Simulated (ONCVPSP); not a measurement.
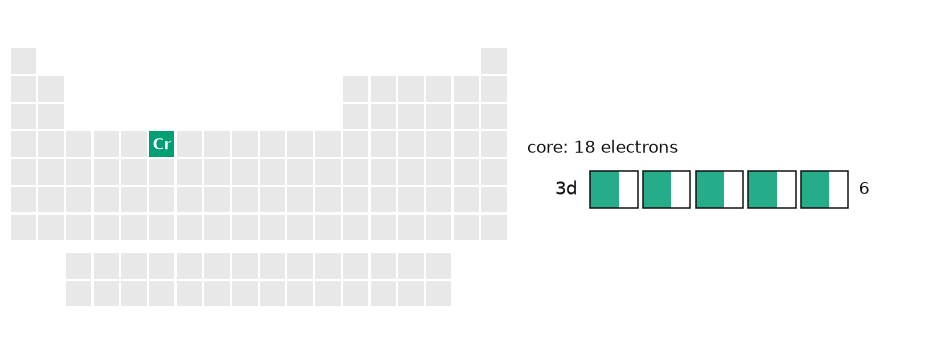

Figure 1. Left, the place of chromium in the periodic table; right, the valence shells of the reference configuration: a box for each of the 2l + 1 orbitals, shaded by the share of the shell that is filled, with the electron count at the right.

Pseudopotential generation, with input and output: Cr

System: chromium (Cr, Z = 24), core [Ar], reference valence 3d6, valence charge 6.
Method: ONCV potential, PBE, scalar-relativistic, made with ONCVPSP 4.0.1.

The input:
```
# ATOM AND REFERENCE CONFIGURATION
# atsym  z   nc   nv     iexc    psfile
  Cr 24.00    5    1        4      upf
#
#   n    l    f
    1    0    2.00
    2    0    2.00
    2    1    6.00
    3    0    2.00
    3    1    6.00
    3    2    6.00
#
# PSEUDOPOTENTIAL AND OPTIMIZATION
# lmax
    2
#
#   l,   rc,      ep,       ncon, nbas, qcut
    0    1.25    0.34    4    8    6.60
    1    1.40    0.28    5    8    5.30
    2    1.10    0.00    4    7    8.00
#
# LOCAL POTENTIAL
# lloc, lpopt,  rc(5),   dvloc0
    4    5    1.00    0.00
#
# VANDERBILT-KLEINMAN-BYLANDER PROJECTORs
# l, nproj, debl
    0    2    1.40
    1    1    3.50
    2    2    2.60
#
# MODEL CORE CHARGE
# icmod, fcfact, rcfact
    3    2.25    1.30
#
# LOG DERIVATIVE ANALYSIS
# epsh1, epsh2, depsh
   -2.00    5.00    0.02
#
# OUTPUT GRID
# rlmax, drl
    6.00    0.01
#
# TEST CONFIGURATIONS
# ncnf
    4
# nvcnf
#   n    l    f
    2
    3    2    5.00
    4    0    1.00
#
    1
    3    2    5.00
#
    1
    3    2    4.00
#
    2
    3    2    4.00
    4    0    2.00
#
```

Hardware: 1 CPU thread, shared host.

Run as:
```bash
oncvpsp.x < Cr.dat > Cr.out
```

The program's output (extracts):
```
ONCVPSP  (Optimized Norm-Conservinng Vanderbilt PSeudopotential)
scalar-relativistic version 4.0.1

ONCVPSP  (Optimized Norm-Conservinng Vanderbilt PSeudopotential)
scalar-relativistic version 4.0.1 03/01/2019

While it is not required under the terms of the GNU GPL, it is
suggested that you cite D. R. Hamann, Phys. Rev. B 88, 085117 (2013)
in any publication utilizing these pseudopotentials.

sratom123: lschfb convergence ERROR n,l,iter=   3   2   4
```

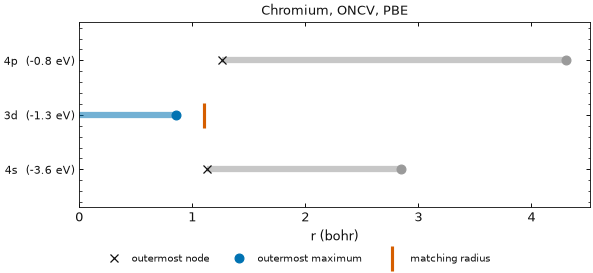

Figure 2. Outer shells of the all-electron reference atom: each bar runs from the outermost node (or the nucleus) to the outermost maximum of u(r); the tick is the radius chosen for the pseudo-wave. Shells without a tick have no pseudo-wave of their own. Levels, nodes and maxima are from ld1.x, scalar-relativistic.

- Radii against the shells: 3d: 1.10 bohr, outside the maximum.

What the run reported:

```tsv
quantity	value
outcome	refused by the program
```

Diagnosis:

The generator stopped with the message “sratom123: lschfb convergence ERROR n,l,iter= 3 2 4”. In words: the all-electron bound-state solver failed for one shell.

The ONCVPSP run behind this lasted 0.03 s of wall time on one thread (processor not recorded).
